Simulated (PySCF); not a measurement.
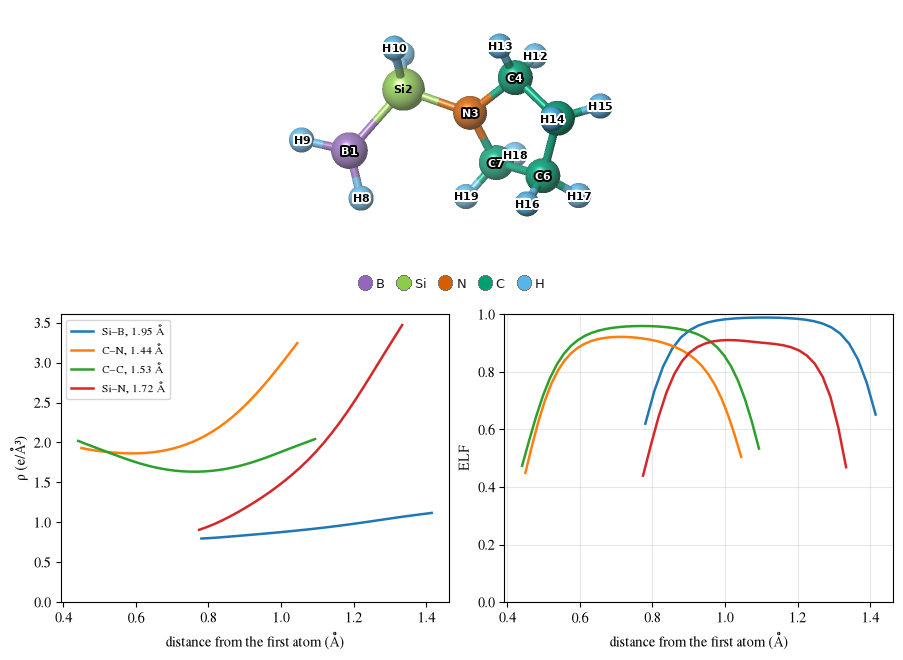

Figure 1: C4H12BNSi. Electron density and electron localisation function along straight lines between neighbouring atoms. The curves leave out the atomic cores. The structure is drawn too.

Geometry: GFN2-xTB.

Theory: PySCF, PBE0/pcSseg-1, SCF density, gas phase, non-relativistic.

Input file:

```
{"job": {"kind": "nmr", "xc": "PBE0", "basis": "pcSseg-1"}, "charge": 0, "multiplicity": 1}
B      2.983371     0.078702    -1.003258
Si     1.905421     0.301534     0.608198
N      0.229483     0.055939     0.305669
C     -0.829375     0.470158     1.190412
C     -2.085823     0.506040     0.304878
C     -1.736910    -0.398426    -0.890366
C     -0.349190    -0.954248    -0.542984
H      2.598949    -0.390604    -2.002660
H      4.099454     0.427701    -0.989822
H      1.910106     1.658680     1.195364
H      2.399789    -0.552295     1.730242
H     -0.962816    -0.255667     2.006723
H     -0.590288     1.435690     1.633944
H     -2.287007     1.522633    -0.029347
H     -2.960128     0.147403     0.845497
H     -1.684680     0.186272    -1.808213
H     -2.464880    -1.195523    -1.032482
H     -0.456232    -1.908011    -0.001948
H      0.270952    -1.126727    -1.421163
```

Command:

```sh
OMP_NUM_THREADS=1 python probes_run.py task.json out
```

What can be read from the curves?

Answer. Si–B (1.95 Å): the density is about 0.87 e/Å³ at the midpoint; the ELF peaks at about 1 between the atoms; localised, covalent bonding.
C–N (1.44 Å): the density is about 1.9 e/Å³ at the midpoint; the ELF peaks at about 0.90 between the atoms: localised, covalent bonding.
C–C (1.53 Å): ρ at the midpoint is about 1.6 e/Å³; the ELF peaks at about 0.95 between the atoms (localised, covalent bonding).
Si–N (1.72 Å): ρ is about 1.1 e/Å³ halfway; the ELF peaks at about 0.90 between the atoms, as expected for a polar covalent bond.

Run time: the PBE0/pcSseg-1 NMR shielding run behind this (19 atoms in its input) took 72 s (wall time) on one thread of Arm Neoverse N1, with a peak memory of 0.84 GiB. The host was shared with other jobs, which can slow a run.
